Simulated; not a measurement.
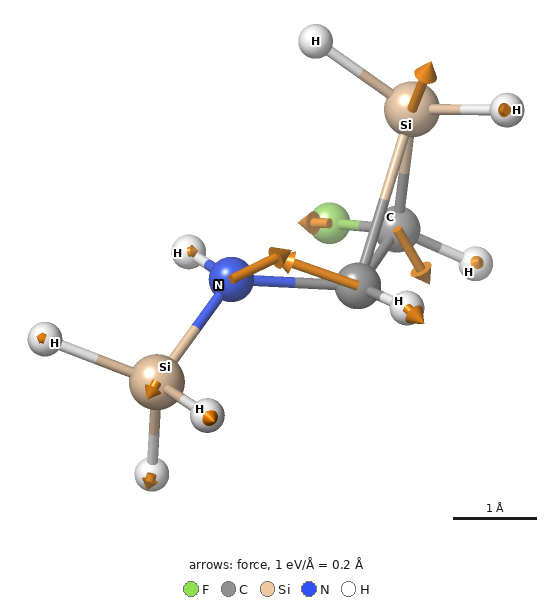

Starting geometry of C2H8FNSi2 with the computed forces as orange arrows. A ball-and-stick model, seen from a free direction.

The run was meant to prepare an end point of a later path (torsion) calculation, from a guessed geometry; whether the relaxed structure still is that end point isn't judged here.

These are results of RKS PBE0-D4/cc-pVDZ, not measurements. (no spin polarisation; force threshold 0.015 eV/Å; at most 40 steps)

### Is this structure relaxed? If not, where do the atoms go?

It isn't relaxed: the largest force vector, on a C atom, is 5.48 eV/Å. The final displacements have little in common with the starting forces (cosine between the two patterns −0.05). The atom that moves furthest after the best rigid fit is an H atom (1.66 Å). By element the largest moves are H 1.66 Å, Si 0.88 Å, N 0.65 Å, F 0.57 Å, C 0.30 Å. Among the contacts that change: C–Si 2.238 → 1.913 Å, C–N 1.564 → 1.432 Å, C–Si 1.755 → 1.880 Å, C–C 1.437 → 1.528 Å. Among the angles between lasting bonds that change: Si–C–H 98.4° → 124.2°, C–Si–H 98.9° → 122.6°, Si–C–C 88.4° → 67.4°. After 24 accepted moves (25 points after the start) the energy has fallen by 45.2 kcal/mol. The largest force component goes from 5.1 to 0.012 eV/Å. The line search rejected the trial step at point 24 of the run, counted from 0.

Timing: the PBE0-D4/cc-pVDZ relaxation behind this (14 atoms in its input) took 2.1 min of wall time on 2 threads of Intel Xeon at 2.6 GHz (Ice Lake), with a peak memory of 0.41 GiB. Launch command: `dft run input.yaml --threads 2 --pin off --max-ram 3072MiB --backend cpu --events-out ev --progress --plain --runs-dir out`. The host was shared with other jobs. The program was a development build.
